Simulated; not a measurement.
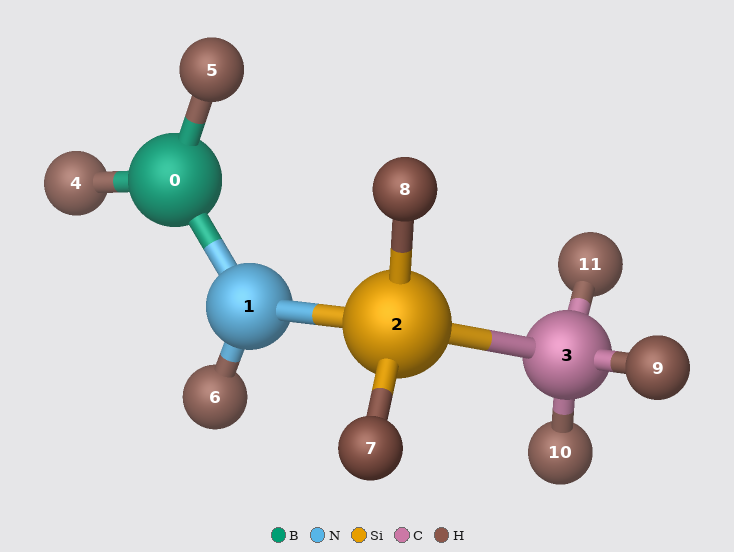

The structure as it stands in the input. Atoms are numbered from 0, in the order of the input.

Input file:

```yaml
crystal:
  periodic: [false, false, false]
  atoms:
    - {symbol: B, position_ang: [0.040197, -0.357235, 2.177726]}
    - {symbol: N, position_ang: [0.646581, -0.397853, 0.919301]}
    - {symbol: Si, position_ang: [0.345571, 0.680703, -0.425101]}
    - {symbol: C, position_ang: [-0.624990, -0.156373, -1.778540]}
    - {symbol: H, position_ang: [0.329617, -1.174904, 3.004921]}
    - {symbol: H, position_ang: [-0.765375, 0.500175, 2.406340]}
    - {symbol: H, position_ang: [1.320917, -1.135617, 0.766559]}
    - {symbol: H, position_ang: [1.658078, 1.126536, -0.970057]}
    - {symbol: H, position_ang: [-0.393213, 1.845386, 0.118751]}
    - {symbol: H, position_ang: [-0.784013, 0.528455, -2.615854]}
    - {symbol: H, position_ang: [-0.095331, -1.033505, -2.158947]}
    - {symbol: H, position_ang: [-1.601238, -0.480967, -1.411098]}
basis:
  gaussian: {orbitals: "6-31G*"}
hamiltonian: {xc: {name: PBE}}
correlation: {method: rpa}
md: {timestep: 1 fs, n_steps: 30, ensemble: nvt_nose_hoover, temperature: 500, initial_velocities: maxwell_boltzmann, seed: 847}
```

Command:

```sh
dft run in.yaml --threads 2 --pin off --events-out ev --progress --plain --max-ram 32768MiB --backend cpu
```

What the program printed:

```
Error: forces are implemented only for Hartree–Fock and Kohn–Sham states of molecules, for MP2, coupled cluster and FCI on these and for active spaces without a correction or with SC-NEVPT2: ask for no forces
```

The input was rejected before any iteration.

The run behind this (12 atoms in its input) lasted 0.05 s of wall time on 2 threads (processor not recorded). The program was a development build.
